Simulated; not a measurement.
**Slab bands of Cu(111)-(√3×√3)R30°-In surface alloy**

Aim: the slab bands of Cu(111)-(√3×√3)R30°-In surface alloy, with their weight on the outer layers.

Calculated with an electronic-structure code; plane-wave DFT, PBE, built-in PAW, in the first sound run; inputs show where later runs differ.

## 1. Starting point

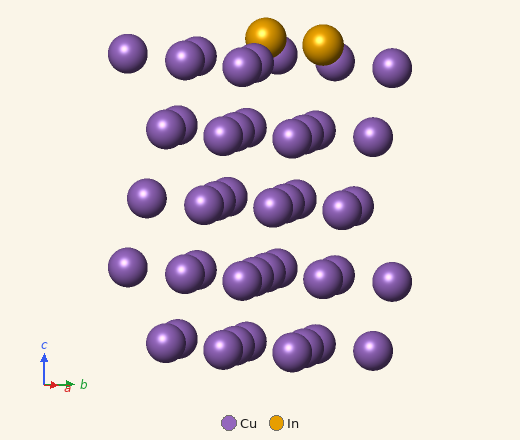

The cell as given, from the side, with the c axis up (copper purple, indium orange). 2×1×1 cells are drawn. Some periodic images of atoms are drawn too.

The cell holds 15 atoms: 14 Cu and 1 In. Its edges and angles: a = 4.421 Å, b = 4.421 Å, c = 26.937 Å, α = 90.0°, β = 90.0°, γ = 60.0°. Vacuum lies along c.

## 2. Relaxation

The structure is relaxed first, because levels and dipoles at a surface follow the positions of the outer atoms.

Contents of input.yaml:

```yaml
crystal:
  lattice:
    - [4.4213289857, 0.0, 0.0]
    - [2.2106644929, 3.8289832201, 0.0]
    - [0.0, 0.0, 26.9369378871]
  atoms:
    - { symbol: Cu, position: [0.0, 0.33333333, 0.3341137006] }
    - { symbol: Cu, position: [0.33333333, 0.66666667, 0.3341137006] }
    - { symbol: Cu, position: [0.66666667, 0.0, 0.3341137006] }
    - { symbol: Cu, position: [0.0, 0.0, 0.4114882886] }
    - { symbol: Cu, position: [0.33333333, 0.33333333, 0.4114882886] }
    - { symbol: Cu, position: [0.66666667, 0.66666667, 0.4114882886] }
    - { symbol: Cu, position: [0.0, 0.66666667, 0.4888628766] }
    - { symbol: Cu, position: [0.33333333, 0.0, 0.4888628766] }
    - { symbol: Cu, position: [0.66666667, 0.33333333, 0.4888628766] }
    - { symbol: Cu, position: [0.0, 0.33333333, 0.5662374647] }
    - { symbol: Cu, position: [0.33333333, 0.66666667, 0.5662374647] }
    - { symbol: Cu, position: [0.66666667, 0.0, 0.5662374647] }
    - { symbol: Cu, position: [0.0, 0.0, 0.6436120527] }
    - { symbol: Cu, position: [0.33333333, 0.33333333, 0.6436120527] }
    - { symbol: In, position: [0.66666667, 0.66666667, 0.6658862994] }
kpoints:
  mp_grid: { grid: [12, 12, 1] }
hamiltonian:
  xc: pbe
scf:
  occupations: { method: fermi_dirac, width: 0.1 }
  convergence: { dr2_threshold: 1.0e-08 }
efield:
  axis: 3
  dipole_correction: true
  ramp_position: 0.97
  ramp_width: 0.06
relax:
  f_tol: 0.01
  max_steps: 60
  constraints: [{ sites: [0, 1, 2, 3, 4, 5] }]
output:
  write_potential: true
  write_density: true
  volumetric_format: npy
```

The run is started by

```
$ dft run input.yaml --threads 4 --pin off --max-ram 12288MiB --backend cpu --events-out ev --progress --plain --runs-dir out
```

Numbers of over 12 decimals in the logs are rounded to 6 here.

What it wrote:

```text
Engine: dft, aarch64-unknown-linux-gnu
Pseudopotentials: kind: paw
Pseudopotential: Cu, paw, valence charge 19, recommended cutoff 420 eV (normal), Cu.paw
Pseudopotential: In, paw, valence charge 13, recommended cutoff 420 eV (normal), In.paw
Functional definition: PBE
  parameter kappa = 0.804
  parameter beta = 0.066725
  exchange = pbe_x(kappa = kappa, mu = beta*pi^2/3)
  correlation = pbe_c(beta = beta)
Crystal: 15 atoms, lattice volume = 456.021 Å³
Basis set: ecut = 420 eV, 8965 PW (Γ), exchange–correlation on 60×60×384 points (8 copies of the dense FFT grid, shifted against one another)
Bands: 168, of which v1, the nominal top of the filled ones, is band 140 counted from 1 (139 counted from 0)
Symmetry: 6 space group operations
Space group: P31m (ITA 157), of the structure as read, at distance tolerance 7.7e-5 Å
k-points: 19 of 144 (time reversal used)
Non-local potential: Cu, projectors of the file, l = 0: 3, l = 1: 2, l = 2: 3, l = 3: 1
Non-local potential: In, projectors of the file, l = 0: 2, l = 1: 2, l = 2: 2, l = 3: 2
PAW form: soft (Blöchl's): semilocal exchange-correlation on the pseudo side does not see the compensation charge
PAW one-centre angular grid: Cu, 590 points (default); XC on 64 Gauss nodes
PAW one-centre angular grid: In, 590 points (default); XC on 64 Gauss nodes
Initial density: superposition of atomic densities (neutral atoms: chi_scale 0, normalization atom), corrected by the library's trained network
Initial wavefunctions: pseudopotential atomic-orbital guess
Functional: x = pbe(κ = 0.804, μ = 0.219515), c = pbe(β = 0.066725)
SCF iter   1: F=—  HF=-98348.153875 eV  |F-HF|=—  |Δ(HF+E_count)|=         —  Δρ=1.42e-3  dr2=1.04e-1  ethr=1.77e-3  p=0.057 e·Å  D=2.26e-2 V/Å  ΔV_dip=-0.61 eV  dr2_dipole=5.74e-2  V_vac-E_F(+/−)=4.11/4.72 eV  ⟨swp⟩=7.3  Hψ=13025  notcnv=0  defer=224
efield: sawtooth ramp at fractional position 0.9700 (set: `efield.ramp_position`, or a place that a band, a saddle search or an elastic batch's reference lends), width 0.0600; the density the first Hamiltonian is built on has a dipole p = 0.057 e·Å; the dipole correction subtracts the counter field D = 2.26e-2 V/Å, which shifts the + side's vacuum level by -0.61 eV against the − side's; the planar-averaged density in the ramp window peaks in size at 2.9e-5 e/Å³
preconditioner: auto → LDOS  [metal: Δε(μ)=0.090 eV  Ē_g=9.094 eV  σ=0.100 eV  W_gap=0.22  n_scr=122 (ndim 8)  ℏωp=22.5 eV  f_vac=0.563  D(μ)=5.28/eV (n_scr^D=12)  β→1.0]
SCF iter   2: F=—  HF=-98348.173661 eV  |F-HF|=—  |Δ(HF+E_count)|=   1.98e-2  Δρ=2.11e-3  dr2=1.80e-2  ethr=3.74e-5  p=0.058 e·Å  D=2.31e-2 V/Å  ΔV_dip=-0.62 eV  dr2_dipole=1.39e-5  V_vac-E_F(+/−)=4.19/4.81 eV  ⟨swp⟩=2.3  Hψ=5807  notcnv=0  defer=277
SCF iter   3: F=—  HF=-98348.171554 eV  |F-HF|=—  |Δ(HF+E_count)|=   2.11e-3  Δρ=1.24e-3  dr2=4.21e-3  ethr=6.46e-6  p=0.056 e·Å  D=2.23e-2 V/Å  ΔV_dip=-0.60 eV  dr2_dipole=7.54e-7  V_vac-E_F(+/−)=4.19/4.79 eV  ⟨swp⟩=2.2  Hψ=5052  notcnv=0  defer=277
SCF iter   4: F=—  HF=-98348.170917 eV  |F-HF|=—  |Δ(HF+E_count)|=   6.37e-4  Δρ=3.52e-4  dr2=6.24e-4  ethr=1.51e-6  p=0.057 e·Å  D=2.26e-2 V/Å  ΔV_dip=-0.61 eV  dr2_dipole=7.80e-5  V_vac-E_F(+/−)=4.19/4.80 eV  ⟨swp⟩=2.8  Hψ=5669  notcnv=0  defer=277
SCF iter   5: F=—  HF=-98348.170889 eV  |F-HF|=—  |Δ(HF+E_count)|=   2.77e-5  Δρ=1.12e-4  dr2=7.96e-5  ethr=2.24e-7  p=0.057 e·Å  D=2.28e-2 V/Å  ΔV_dip=-0.61 eV  dr2_dipole=1.03e-5  V_vac-E_F(+/−)=4.19/4.81 eV  ⟨swp⟩=2.3  Hψ=4214  notcnv=0  defer=277
SCF iter   6: F=—  HF=-98348.170889 eV  |F-HF|=—  |Δ(HF+E_count)|=   2.83e-8  Δρ=1.23e-4  dr2=5.14e-5  ethr=2.85e-8  p=0.058 e·Å  D=2.30e-2 V/Å  ΔV_dip=-0.62 eV  dr2_dipole=3.38e-6  V_vac-E_F(+/−)=4.19/4.81 eV  ⟨swp⟩=2.0  Hψ=4400  notcnv=0  defer=277
SCF iter   7: F=—  HF=-98348.170890 eV  |F-HF|=—  |Δ(HF+E_count)|=   5.06e-7  Δρ=1.49e-5  dr2=1.86e-6  ethr=1.84e-8  p=0.058 e·Å  D=2.30e-2 V/Å  ΔV_dip=-0.62 eV  dr2_dipole=3.37e-7  V_vac-E_F(+/−)=4.19/4.81 eV  ⟨swp⟩=2.0  Hψ=4280  notcnv=0  defer=277
SCF iter   8: F=—  HF=-98348.171573 eV  |F-HF|=—  |Δ(HF+E_count)|=   6.84e-4  Δρ=2.10e-5  dr2=1.46e-6  ethr=6.67e-10  p=0.058 e·Å  D=2.31e-2 V/Å  ΔV_dip=-0.62 eV  dr2_dipole=2.05e-7  V_vac-E_F(+/−)=4.19/4.82 eV  ⟨swp⟩=3.2  Hψ=6300  notcnv=0  defer=271
SCF iter   9: F=—  HF=-98348.171573 eV  |F-HF|=—  |Δ(HF+E_count)|=   8.03e-8  Δρ=5.02e-6  dr2=8.75e-8  ethr=5.25e-10  p=0.058 e·Å  D=2.31e-2 V/Å  ΔV_dip=-0.62 eV  dr2_dipole=4.61e-10  V_vac-E_F(+/−)=4.19/4.82 eV  ⟨swp⟩=2.1  Hψ=4283  notcnv=0  defer=271
SCF iter  10: F=—  HF=-98348.171573 eV  |F-HF|=—  |Δ(HF+E_count)|=   1.02e-7  Δρ=1.91e-6  dr2=1.67e-8  ethr=3.14e-11  p=0.058 e·Å  D=2.31e-2 V/Å  ΔV_dip=-0.62 eV  dr2_dipole=3.09e-11  V_vac-E_F(+/−)=4.19/4.82 eV  ⟨swp⟩=2.4  Hψ=4856  notcnv=0  defer=271
SCF iter  11: F=—  HF=-98348.171573 eV  |F-HF|=—  |Δ(HF+E_count)|=   5.17e-8  Δρ=1.57e-6  dr2=1.27e-8  ethr=3.58e-12  p=0.058 e·Å  D=2.32e-2 V/Å  ΔV_dip=-0.62 eV  dr2_dipole=1.10e-9  V_vac-E_F(+/−)=4.19/4.82 eV  ⟨swp⟩=9.2  Hψ=21118  notcnv=0
SCF iter  12: F=-98348.171573 eV  HF=-98348.171573 eV  |F-HF|=6.61e-9  |Δ(HF+E_count)|=   2.69e-8  Δρ=4.57e-7  dr2=2.06e-9  ethr=3.58e-12  p=0.058 e·Å  D=2.32e-2 V/Å  ΔV_dip=-0.62 eV  dr2_dipole=2.89e-10  V_vac-E_F(+/−)=4.19/4.82 eV  ⟨swp⟩=8.3  Hψ=19090  notcnv=0
SCF 1 converged in 12 iterations: F = -98348.171573 eV  dr2 = 2.06e-9
  greatest PAW one-centre occupation: 1.000 electrons in one spin orbital (limit 2), on the Cu atom at site 2 (counted from 0), in its partial waves of l = 0
relax step   1: F+E_penalty+E_count = -98348.17157335 eV  Δ(F+E_penalty+E_count) = +0.000e0 eV  max|allowed force component| = 2.287e-1 eV/Å  Δτ_max = 0.0000 Å  (12 SCF iters, accepted)
Initial density: handed on by an earlier stage of this run
Initial wavefunctions: those handed on with the density
iter 1 solved again at ethr=4.68e-6 eV; its pass at ethr=3.10e-3 eV (dr2=1.31e-2 eV) is discarded
SCF iter   1: F=—  HF=-98348.185808 eV  |F-HF|=—  |Δ(HF+E_count)|=         —  Δρ=1.54e-3  dr2=8.04e-3  ethr=4.68e-6  p=0.058 e·Å  D=2.32e-2 V/Å  ΔV_dip=-0.62 eV  dr2_dipole=1.44e-3  V_vac-E_F(+/−)=4.19/4.81 eV  ⟨swp⟩=3.0  Hψ=11656  notcnv=0  defer=293
[...]
SCF 3 converged in 10 iterations: F = -98348.188683 eV  dr2 = 2.88e-9
  greatest PAW one-centre occupation: 1.000 electrons in one spin orbital (limit 2), on the Cu atom at site 0 (counted from 0), in its partial waves of l = 0
relax step   3: F+E_penalty+E_count = -98348.18868324 eV  Δ(F+E_penalty+E_count) = -4.393e-3 eV  max|allowed force component| = 2.005e-2 eV/Å  Δτ_max = 0.0758 Å  (10 SCF iters, accepted)
SCF iter   1: F=—  HF=-98348.188222 eV  |F-HF|=—  |Δ(HF+E_count)|=         —  Δρ=2.17e-4  dr2=1.12e-4  ethr=2.16e-7  p=0.069 e·Å  D=2.76e-2 V/Å  ΔV_dip=-0.74 eV  dr2_dipole=1.48e-5  V_vac-E_F(+/−)=4.08/4.82 eV  ⟨swp⟩=4.1  Hψ=8327  notcnv=0  defer=297
efield: sawtooth ramp at fractional position 0.9700 (set: `efield.ramp_position`, or a place that a band, a saddle search or an elastic batch's reference lends), width 0.0600; the density the first Hamiltonian is built on has a dipole p = 0.069 e·Å; the dipole correction subtracts the counter field D = 2.76e-2 V/Å, which shifts the + side's vacuum level by -0.74 eV against the − side's; the planar-averaged density in the ramp window peaks in size at 2.7e-5 e/Å³
preconditioner: auto → LDOS  [metal: Δε(μ)=0.062 eV  Ē_g=9.068 eV  σ=0.100 eV  W_gap=0.15  n_scr=122 (ndim 8)  ℏωp=22.5 eV  f_vac=0.559  D(μ)=5.35/eV (n_scr^D=12)  β→1.0]
SCF iter   2: F=—  HF=-98348.188197 eV  |F-HF|=—  |Δ(HF+E_count)|=   2.55e-5  Δρ=6.09e-5  dr2=2.55e-5  ethr=4.00e-8  p=0.070 e·Å  D=2.76e-2 V/Å  ΔV_dip=-0.74 eV  dr2_dipole=2.34e-7  V_vac-E_F(+/−)=4.08/4.82 eV  ⟨swp⟩=2.0  Hψ=6102  notcnv=0  defer=293
SCF iter   3: F=—  HF=-98348.188186 eV  |F-HF|=—  |Δ(HF+E_count)|=   1.04e-5  Δρ=6.15e-5  dr2=1.39e-5  ethr=9.13e-9  p=0.070 e·Å  D=2.77e-2 V/Å  ΔV_dip=-0.75 eV  dr2_dipole=2.56e-7  V_vac-E_F(+/−)=4.08/4.82 eV  ⟨swp⟩=2.3  Hψ=5327  notcnv=0  defer=293
SCF iter   4: F=—  HF=-98348.188818 eV  |F-HF|=—  |Δ(HF+E_count)|=   6.32e-4  Δρ=2.03e-5  dr2=2.05e-6  ethr=4.97e-9  p=0.070 e·Å  D=2.77e-2 V/Å  ΔV_dip=-0.75 eV  dr2_dipole=9.81e-9  V_vac-E_F(+/−)=4.08/4.82 eV  ⟨swp⟩=2.0  Hψ=5267  notcnv=0  defer=293
SCF iter   5: F=—  HF=-98348.188818 eV  |F-HF|=—  |Δ(HF+E_count)|=   1.86e-7  Δρ=3.80e-6  dr2=1.24e-7  ethr=7.35e-10  p=0.070 e·Å  D=2.77e-2 V/Å  ΔV_dip=-0.75 eV  dr2_dipole=5.96e-9  V_vac-E_F(+/−)=4.08/4.82 eV  ⟨swp⟩=2.7  Hψ=4688  notcnv=0  defer=293
SCF iter   6: F=—  HF=-98348.188818 eV  |F-HF|=—  |Δ(HF+E_count)|=   8.80e-8  Δρ=3.46e-6  dr2=4.01e-8  ethr=4.43e-11  p=0.070 e·Å  D=2.77e-2 V/Å  ΔV_dip=-0.75 eV  dr2_dipole=1.11e-9  V_vac-E_F(+/−)=4.08/4.82 eV  ⟨swp⟩=2.0  Hψ=5239  notcnv=0  defer=293
SCF iter   7: F=-98348.188818 eV  HF=-98348.188818 eV  |F-HF|=2.04e-8  |Δ(HF+E_count)|=   1.59e-8  Δρ=8.14e-7  dr2=2.19e-9  ethr=3.58e-12  p=0.070 e·Å  D=2.77e-2 V/Å  ΔV_dip=-0.75 eV  dr2_dipole=1.15e-12  V_vac-E_F(+/−)=4.08/4.82 eV  ⟨swp⟩=8.0  Hψ=22138  notcnv=0
SCF 4 converged in 7 iterations: F = -98348.188818 eV  dr2 = 2.19e-9
relax step   4: F+E_penalty+E_count = -98348.18881810 eV  Δ(F+E_penalty+E_count) = -1.349e-4 eV  max|allowed force component| = 1.354e-3 eV/Å  Δτ_max = 0.0030 Å  (7 SCF iters, accepted)
NSCF: frozen V_eff on 19 k-points
the band table was solved once a step of the walk had ended and its energy, with any forces and stress, was formed, with the checks that follow a solve (15353 applications of the Hamiltonian). They found nothing against the state; the energy, forces and stress were not computed again (output.eigenvalues in the input reference)
WARN: The output density's exchange-correlation potential varies sharply where the density is thin. Do not read a vacuum level from v_tot or v_xc, or from such a field of the output density. On a cell that repeats whose density bears no net charge and no dipole along the vacuum's axis use v_es (v_loc + v_h of the components); under efield.dipole_correction with no amplitude use v_es + v_field, which holds any externa [...]
SCF converged after 7 iterations
Free energy (F): -98348.188818 eV
Harris-Foulkes:  -98348.188818 eV  (|F-HF|=2.04e-8)
Internal energy: -98348.016960 eV  (E = F + TS)
E sigma→0 (E₀):  -98348.102889 eV
Entropy (-TS):   -0.171858 eV (-11.457 meV/atom)
Fermi energy:    4.092389 eV
Dipole field:    D = 0.027674 V/Å  (p = 0.069742 e·Å, saw-weighted, corrected)
Work function:   Φ+ = 4.0774 eV   Φ− = 4.8228 eV
Levels:          The Fermi level and band energies are counted from a zero that moves with the ramp; work functions are not
--- Per-component energies (eV) ---
  E_band       = -8488.909025
  E_kinetic    = 4439.427545
  E_local      = -765767.694615  (includes V_loc(G=0)·N_el)
  E_nonlocal   = 5833.028592
  E_hartree    = 377679.359711
  E_xc         = -1464.872916
  E_vxc        = -1711.286356  (∫ρ·V_xc dr)
  E_paw        = -27442.784157  (= ΣΔE_a)
  E_vpaw       = -6643.768991  (= ΣTr[D̂ρ^β])
  E_aug_tail   = 0.003929  (compensation charges beyond the density's cutoff)
  E_efield     = 0.000965  (sawtooth field / dipole correction)
  E_vefield    = 2.649151  (∫n·V_field dr)
  E_ewald      = 308375.513985
  E_smearing   = -0.171858  (= −TS)
  E_closure    = -0.000000  (closes the sum)
  Σ components = -98348.188818   (vs F -98348.188818, Δ=0.00e0)
--- Forces (eV/Å), atoms counted from 1 ---
  atom   1  Cu     0.00061647    -0.00106776    -0.00891544
  atom   2  Cu    -0.00123294     0.00000000    -0.00891544
  atom   3  Cu     0.00061647     0.00106776    -0.00891544
  atom   4  Cu    -0.00000000    -0.00000000     0.01687148
  atom   5  Cu    -0.00000000    -0.00000000     0.01687148
  atom   6  Cu    -0.00000000     0.00000000    -0.00767277
  atom   7  Cu    -0.00024905     0.00000000     0.00034808
  atom   8  Cu     0.00012452    -0.00021568     0.00034808
  atom   9  Cu     0.00012452     0.00021568     0.00034808
  atom  10  Cu    -0.00050188     0.00086927     0.00086114
  atom  11  Cu     0.00100375    -0.00000000     0.00086114
  atom  12  Cu    -0.00050188    -0.00086927     0.00086114
  atom  13  Cu     0.00000000     0.00000000    -0.00135355
  atom  14  Cu    -0.00000000    -0.00000000    -0.00135355
  atom  15  In     0.00000000     0.00000000    -0.00020958
  max |Σ_I F_I| component: 3.49e-5 eV/Å
--- Band table (eV; the first three rows and the last of 19) ---
  k-point 0: bands = [... 136 lower, 3.4778, 6.7670, 7.3036, 7.3036, 7.3132, 7.3908, 7.3908, 7.4737, ... 24 higher]
  k-point 1: bands = [... 136 lower, 3.6886, 5.8921, 6.3579, 6.4696, 6.6484, 6.8169, 6.9303, 7.2434, ... 24 higher]
  k-point 2: bands = [... 136 lower, 4.1535, 4.6135, 5.0673, 5.6454, 5.9334, 5.9585, 6.2713, 6.7803, ... 24 higher]
  k-point 18: bands = [... 136 lower, 2.5271, 2.5343, 2.6643, 2.6643, 3.8161, 3.9819, 3.9819, 5.4968, ... 24 higher]
--- Relaxed structure (4 steps of the walk, 4 accepted, 0 SCFs on fresh bases) ---
  F+E_penalty+E_count = -98348.18881810 eV   max|allowed force component| = 1.354e-3 eV/Å
  atoms:
    - { symbol: Cu, position: [1.6666666935449825e-9, 0.333333, 0.3341137006] }
    - { symbol: Cu, position: [0.333333, 0.666667, 0.3341137006] }
    - { symbol: Cu, position: [0.666667, 1.6666666738076843e-9, 0.3341137006] }
    - { symbol: Cu, position: [0.0, 0.0, 0.4114882886] }
    - { symbol: Cu, position: [0.333333, 0.333333, 0.4114882886] }
    - { symbol: Cu, position: [0.666667, 0.666667, 0.4114882886] }
    - { symbol: Cu, position: [-0.00049315, 0.666667, 0.489293] }
    - { symbol: Cu, position: [0.333826, -0.00049315, 0.489293] }
    - { symbol: Cu, position: [0.666667, 0.333826, 0.489293] }
    - { symbol: Cu, position: [-0.00059944, 0.333933, 0.567227] }
    - { symbol: Cu, position: [0.333933, 0.666667, 0.567227] }
    - { symbol: Cu, position: [0.666667, -0.00059944, 0.567227] }
    - { symbol: Cu, position: [4.1020993954848544e-19, 1.283449239294698e-19, 0.644598] }
    - { symbol: Cu, position: [0.333333, 0.333333, 0.644598] }
    - { symbol: In, position: [0.666667, 0.666667, 0.671781] }
```

Elapsed: 3.8 min, on 4 threads of Arm Neoverse V1, shared host; peak memory 2.3 GiB.

Relaxation path:

| step | energy less that of the first step (eV) | largest force component (eV/Å) |
| --- | --- | --- |
| 1 | 0.0000 | 0.2287 |
| 2 | -0.0127 | 0.1078 |
| 3 | -0.0171 | 0.0200 |
| 4 | -0.0172 | 0.0014 |

The run keeps the 6 symmetry operations that it works with, so distortions that break them were not tested.

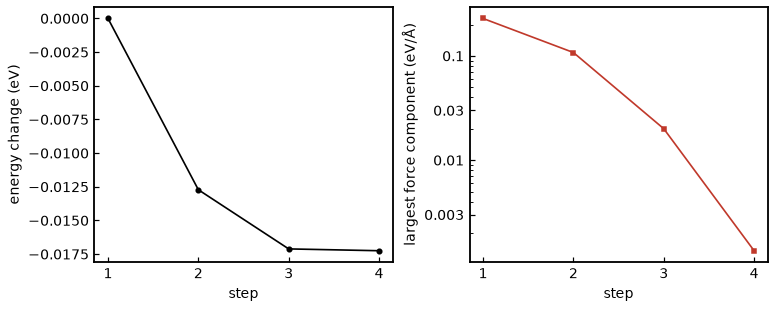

Energy and largest force along the relaxation.

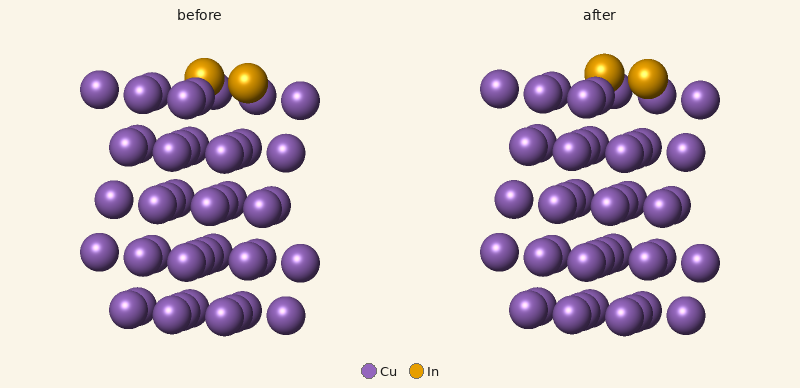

The structure before and after the relaxation, drawn at the same scale.

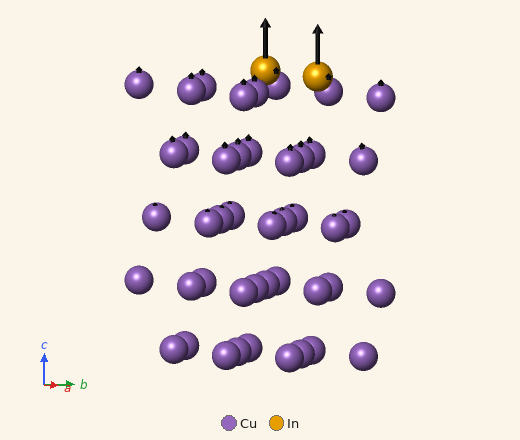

Displacements in the relaxation, exaggerated; the longest in the cell stands for 0.16 Å. 2×1×1 cells are drawn. Some periodic images of atoms are drawn too.

The atoms that moved most (Å):

| atom | dx | dy | dz | length |
| --- | --- | --- | --- | --- |
| In15 | 0.000 | 0.000 | 0.159 | 0.159 |
| Cu12 | -0.001 | -0.002 | 0.027 | 0.027 |
| Cu11 | 0.003 | 0.000 | 0.027 | 0.027 |
| Cu10 | -0.001 | 0.002 | 0.027 | 0.027 |
| Cu14 | 0.000 | 0.000 | 0.027 | 0.027 |
| Cu13 | 0.000 | 0.000 | 0.027 | 0.027 |
| Cu8 | 0.001 | -0.002 | 0.012 | 0.012 |
| Cu7 | -0.002 | 0.000 | 0.012 | 0.012 |

Numbers from this step:

* energy at zero smearing: -98348.1029 eV
* work function, upper face: 4.077 eV
* work function, lower face: 4.823 eV
* dipole along the normal: 0.06974 e·Å
* step between the vacuum levels: -0.7455 eV

The relaxation took 4 steps and lowered the energy by 0.017 eV; the largest force on the free atoms ends at 0.0014 eV/Å.

The work function of the upper face is 4.08 eV.

(Part 1 of 3 ends here.)

[Logs are printed without paths, hosts, clocks, repeated set-up lines and the standing remarks that a program may print on its own settings, such as how far it seeks lower states.]

[Hosts, paths, dates, database ids (printed as entryN), source tags and the programs' standing remarks are cut or masked in the printed files.]

[Maps of the electrostatic potential energy from the program leave out the sawtooth potential of an applied field or a dipole correction, so their vacuum need not be flat; planar profiles and work functions include it.]
